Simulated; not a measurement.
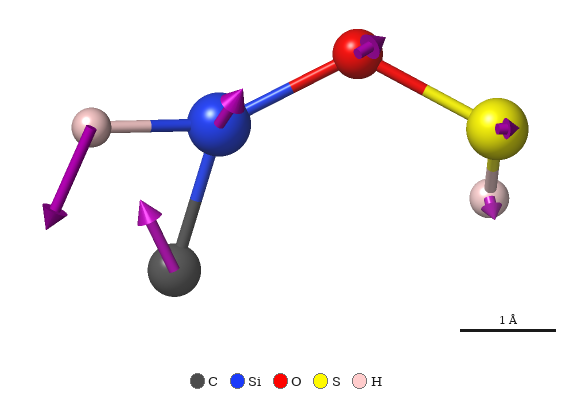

A relaxation of CH$_{2}$OSSi. The starting structure is drawn; purple arrows show the displacements, at their true length. The two geometries are superimposed by the best rigid fit.

A ball-and-stick model, seen from a free direction.



Method: RKS PBE-D4/def2-SVP.

Input
```yaml
crystal:
  periodic: [false, false, false]
  atoms:
    - {symbol: C, position_ang: [0.650509, 0.446644, -1.448857]}
    - {symbol: Si, position_ang: [-0.132407, -0.834901, -0.745304]}
    - {symbol: O, position_ang: [-0.761117, -1.062862, 0.750178]}
    - {symbol: S, position_ang: [-0.270519, -0.245701, 2.126814]}
    - {symbol: H, position_ang: [0.359118, -1.415588, -1.944306]}
    - {symbol: H, position_ang: [-0.588667, 0.998455, 1.716629]}
basis:
  gaussian: {orbitals: def2-SVP}
hamiltonian: {xc: pbe, dispersion: d4}
relax: {f_tol: 0.03, max_steps: 250}
```

Command:
```bash
dft run in.yaml --threads 2 --pin off --events-out ev --progress --plain --max-ram 4352MiB
```

### Which element moves most?

Hydrogen: up to 1.22 Å, against 0.86 Å for carbon.

### Describe the change and its energy.

After 19 geometry steps the energy has fallen by 292.4 kJ/mol. The largest force component goes from 2.8 to 0.025 eV/Å. The largest move after the best rigid fit is that of H5, 1.22 Å. By element the largest moves are H 1.22 Å, C 0.86 Å, Si 0.56 Å, O 0.43 Å, S 0.26 Å. Among the contacts that change: Si2–H5 1.420 → 2.562 Å, C1–H5 1.949 → 1.105 Å, Si2–O3 1.638 → 1.693 Å, O3–S4 1.674 → 1.726 Å. New bonds form, among them: C1–H5 (1.95 → 1.10 Å). Bonds break, among them: Si2–H5 (1.42 → 2.56 Å). Bond angles that change, for instance: Si2–O3–S4 124.8° → 119.5°. Among other motions, groups turn about Si2–O3 by about 50°. Cost: 41 s on 2 threads of Intel Xeon Platinum 8259CL @ 2.50GHz (shared host).
